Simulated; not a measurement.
C$_{3}$H$_{10}$Si$_{3}$: several calculations on one system

### Relaxation

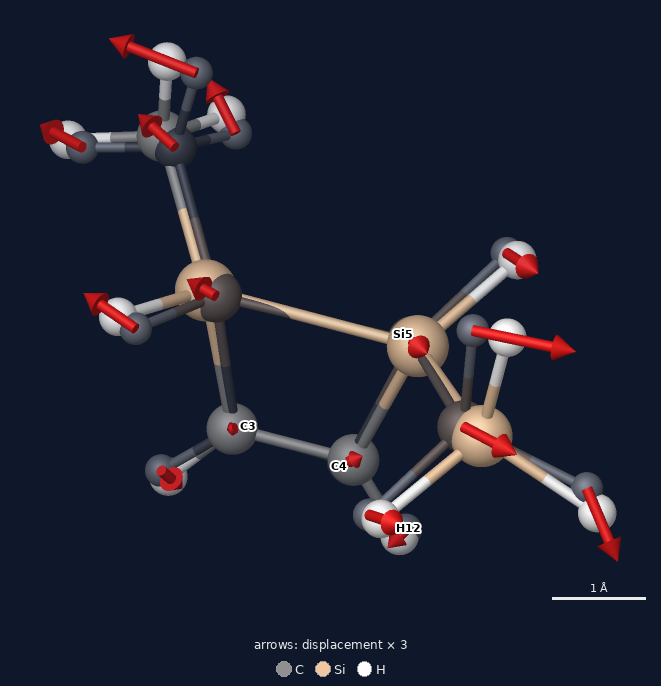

This is a relaxation of C$_{3}$H$_{10}$Si$_{3}$. The starting structure is drawn faded, the final one solid; red arrows show the displacements, magnified 3 times. The two geometries are superimposed by the best rigid fit.

A ball-and-stick model, seen from a free direction.

The run was meant to prepare an end point of a later path (torsion) calculation, from a guessed geometry; whether the relaxed structure still is that end point isn't judged here.

Method: RKS PBE-D4/6-31G. (no spin polarisation; force threshold 0.015 eV/Å; at most 40 steps)

What did the optimiser do to the structure, and how much energy did it gain?

Answer. After 10 accepted moves (11 points after the start) the energy has fallen by 69.7 kJ/mol. The largest force component goes from 3.9 to 0.0086 eV/Å. The line search rejected the trial step at point 3 of the run, counted from 0. The largest move after the best rigid fit is that of an H atom, 0.40 Å. By element the largest moves are H 0.40 Å, Si 0.25 Å, C 0.21 Å. Near-neighbour distances that change, for instance: Si–Si 2.206 → 2.399 Å, Si–Si 2.281 → 2.366 Å, C–Si 1.847 → 1.922 Å, C–C 1.292 → 1.367 Å. Bond angles that change, for instance: C–C–H 134.3° → 124.8°, Si–Si–Si 112.1° → 119.5°, Si–Si–H 116.2° → 110.0°.

### Relaxation

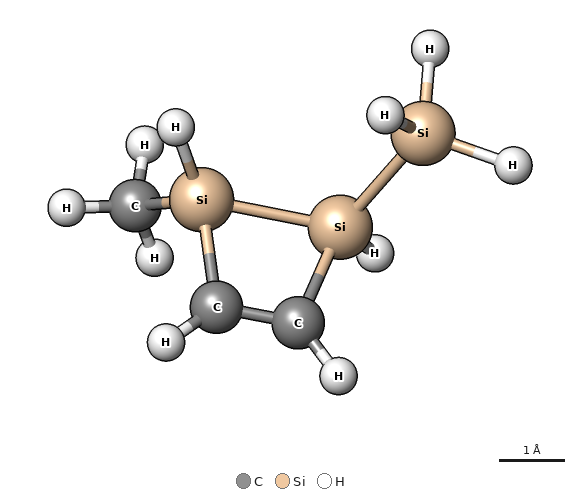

This is the input geometry for a relaxation of C$_{3}$H$_{10}$Si$_{3}$. The picture is a ball-and-stick view, seen at a tilt.

The run was meant to prepare an end point of a later path (torsion) calculation, from a guessed geometry; whether the relaxed structure still is that end point isn't judged here.

Computed with RKS PBE-D4/6-31G.

The input:
```yaml
crystal:
  periodic: [false, false, false]
  atoms:
    - { symbol: C, position_ang: [0.2016, -2.58, -0.7037] }
    - { symbol: Si, position_ang: [0.6847, -0.9133, -0.0719] }
    - { symbol: C, position_ang: [2.20469, -0.91801, 1.08391] }
    - { symbol: C, position_ang: [3.10326, -0.21588, 0.47598] }
    - { symbol: Si, position_ang: [2.22375, 0.18623, -1.207] }
    - { symbol: Si, position_ang: [1.70635, 2.39652, -1.43365] }
    - { symbol: H, position_ang: [-0.5068, -2.4362, -1.5588] }
    - { symbol: H, position_ang: [1.046, -3.1106, -1.0651] }
    - { symbol: H, position_ang: [-0.3555, -3.1049, 0.0956] }
    - { symbol: H, position_ang: [-0.47674, -0.12181, 0.47689] }
    - { symbol: H, position_ang: [2.23129, -1.34116, 2.08699] }
    - { symbol: H, position_ang: [4.13709, 0.04492, 0.69086] }
    - { symbol: H, position_ang: [2.86436, -0.48601, -2.42278] }
    - { symbol: H, position_ang: [2.89083, 3.2038, -1.86642] }
    - { symbol: H, position_ang: [1.14399, 2.96121, -0.18685] }
    - { symbol: H, position_ang: [0.66943, 2.60057, -2.48539] }
basis:
  gaussian: { orbitals: "6-31G" }
hamiltonian:
  xc: pbe
  dispersion: d4
relax:
  f_tol: 0.015
  max_steps: 40
output:
  orbitals: {}
```

Run as
```bash
dft run input.yaml --threads 1 --pin off --max-ram 2048MiB --backend cpu --events-out ev --progress --plain --runs-dir out
```

Q: What does the optimiser find from here?

A: H16 moves most after the best rigid fit: 0.34 Å. Largest moves by element: H 0.34 Å, Si 0.24 Å, C 0.22 Å. Some distances before and after: Si2–Si5 2.206 → 2.400 Å, Si5–Si6 2.281 → 2.367 Å, C1–Si2 1.847 → 1.923 Å, C3–C4 1.292 → 1.367 Å. Bond angles that change, for instance: C3–C4–H12 134.3° → 124.8°, Si2–Si5–Si6 112.1° → 118.7°, Si5–C4–H12 123.5° → 129.6°. The energy falls by 16.7 kcal/mol in 6 geometry steps. Largest force component: 3.2 eV/Å at the start, 0.014 eV/Å at the end. The run took 27 s on 1 thread of AMD EPYC 9R45 96-Core Processor (Zen 5) (shared host), peak memory 0.17 GiB.

Final geometry:

```xyz
16

C     0.0939   -2.7636   -0.6589
Si    0.6199   -1.0268   -0.0235
C     2.1809   -0.9330    1.1150
C     3.0956   -0.1969    0.4148
Si    2.2129    0.2890   -1.2437
Si    1.8026    2.6036   -1.5206
H    -0.6662   -2.6612   -1.4513
H     0.9635   -3.2983   -1.0732
H    -0.3356   -3.3658    0.1595
H    -0.5991   -0.3023    0.5310
H     2.3562   -1.3511    2.1153
H     4.0999    0.0616    0.7749
H     2.8567   -0.2846   -2.4981
H     3.0672    3.3879   -1.8176
H     1.1895    3.1658   -0.2544
H     0.8305    2.8410   -2.6605
```

The end point in the same view:

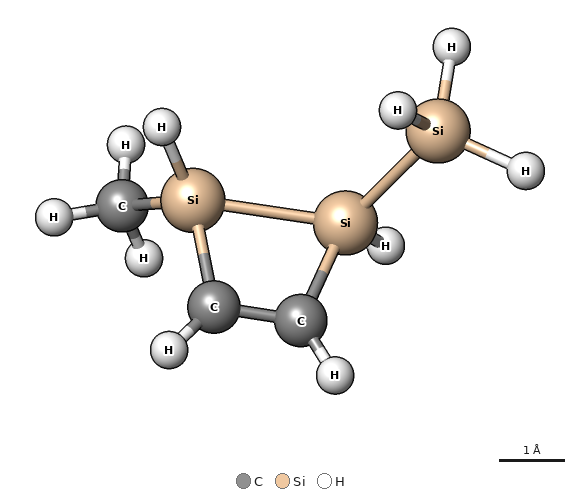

### Path

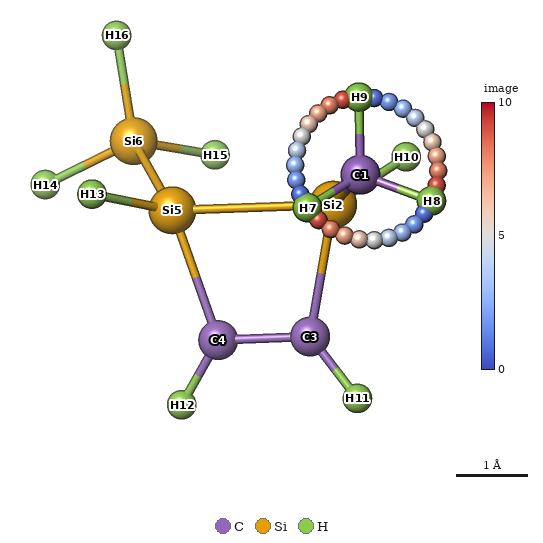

A nudged-elastic-band calculation for C3H10Si3. Images are numbered from 0 (start) to 10 (end). The start is drawn whole; smaller spheres mark the moving atoms (H) in the later images, joined by lines and coloured by the number of the image. A ball-and-stick model, seen from a free direction.

Theory: RKS PBE-D4/6-31G.

The input:
```yaml
crystal:
  periodic: [false, false, false]
  atoms:
    - { symbol: C, position_ang: [0.248392, -2.759277, -0.811039] }
    - { symbol: Si, position_ang: [0.739839, -1.024516, -0.145416] }
    - { symbol: C, position_ang: [1.166244, 0.33363, -1.455238] }
    - { symbol: C, position_ang: [0.213063, 1.301224, -1.296656] }
    - { symbol: Si, position_ang: [-0.919674, 0.682378, 0.152343] }
    - { symbol: Si, position_ang: [-0.884563, 2.012567, 2.10904] }
    - { symbol: H, position_ang: [-0.524099, -2.665138, -1.590587] }
    - { symbol: H, position_ang: [1.125425, -3.272075, -1.241535] }
    - { symbol: H, position_ang: [-0.150271, -3.380463, 0.008139] }
    - { symbol: H, position_ang: [1.785251, -1.181963, 0.950092] }
    - { symbol: H, position_ang: [1.980859, 0.381272, -2.190257] }
    - { symbol: H, position_ang: [0.159577, 2.229762, -1.879982] }
    - { symbol: H, position_ang: [-2.358269, 0.390418, -0.252255] }
    - { symbol: H, position_ang: [-1.559673, 3.356398, 1.905998] }
    - { symbol: H, position_ang: [0.547703, 2.267844, 2.532664] }
    - { symbol: H, position_ang: [-1.592703, 1.305338, 3.248888] }
basis:
  gaussian: { orbitals: "6-31G" }
hamiltonian:
  xc: pbe
  dispersion: d4
neb:
  order_check: false
  images: 9
  f_tol: 0.05
  max_iterations: 34
  initial_path: idpp
  final_atoms:
    - { symbol: C, position_ang: [0.21848928, -2.76419461, -0.80288516] }
    - { symbol: Si, position_ang: [0.71201879, -1.04069795, -0.10802431] }
    - { symbol: C, position_ang: [1.25268394, 0.30938751, -1.38348928] }
    - { symbol: C, position_ang: [0.31542175, 1.29941102, -1.28133133] }
    - { symbol: Si, position_ang: [-0.9192804, 0.70746403, 0.09366802] }
    - { symbol: Si, position_ang: [-0.93750112, 2.02514391, 2.05988456] }
    - { symbol: H, position_ang: [-0.26171445, -3.3658921, -0.01333883] }
    - { symbol: H, position_ang: [-0.49065555, -2.65047396, -1.63827848] }
    - { symbol: H, position_ang: [1.10698689, -3.30929909, -1.16388555] }
    - { symbol: H, position_ang: [1.68044656, -1.22343891, 1.05260397] }
    - { symbol: H, position_ang: [2.11367902, 0.33834119, -2.06454387] }
    - { symbol: H, position_ang: [0.32231374, 2.23117118, -1.86172497] }
    - { symbol: H, position_ang: [-2.34205333, 0.4661834, -0.39074017] }
    - { symbol: H, position_ang: [-1.61329863, 3.36814153, 1.85479329] }
    - { symbol: H, position_ang: [0.48532004, 2.2812112, 2.5128332] }
    - { symbol: H, position_ang: [-1.66575551, 1.30494066, 3.17865791] }
```

Command:
```bash
dft run input.yaml --threads 1 --pin off --max-ram 2048MiB --backend cpu --events-out ev --progress --plain --runs-dir out
```

### What moves, how far, and at what cost in energy?

The motion is a rotation about the C1–Si2 bond by about 120°. No bond forms or breaks between the ends. The two ends have nearly the same energy, and the highest point, image 5, lies 1.08 kcal/mol above the start. The band converged in 4 iterations. The largest component of the band force went from 0.47 to 0.037 eV/Å. The climbing image converged on the top of the path. Its vibrational analysis gives one imaginary mode (127i cm⁻¹), as a transition state must have.

The run took 2.4 min on 1 thread of AMD EPYC 9R45 96-Core Processor (Zen 5), with other jobs on the host, peak memory 0.17 GiB.
